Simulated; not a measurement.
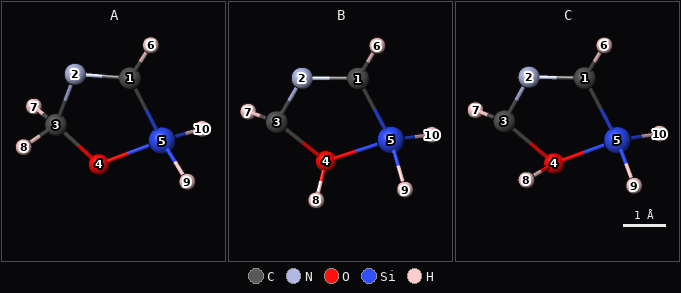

3 geometries from a converged minimum-energy path of C$_{2}$H$_{5}$NOSi, shuffled. The picture is a ball-and-stick view, seen at a tilt.

These are results of UKS PBE/STO-3G, not measurements. Settings: 5 movable images; climbing image; force threshold 0.05 eV/Å; iteration limit 42; starting path through a guess of the saddle point.

Which frame is the transition state?

C. In order along the path, whose images run from 0 to 6: A (image 0, 0.0 kcal/mol), C (image 4, +69.3 kcal/mol), B (image 6, +61.7 kcal/mol). A hydrogen atom shifts from one atom to another. Breaking: C3–H8 (1.13 → 1.51 at the top → 2.14 Å). Forming: O4–H8 (2.14 → 1.12 at the top → 1.03 Å).

Limits of the set-up: STO-3G is a minimal basis, so the numbers are rough.

Cost: 4.3 min on 1 thread of Intel(R) Xeon(R) Platinum 8175M CPU @ 2.50GHz (Skylake/Cascade Lake), with other jobs on the host, peak memory 0.14 GiB.
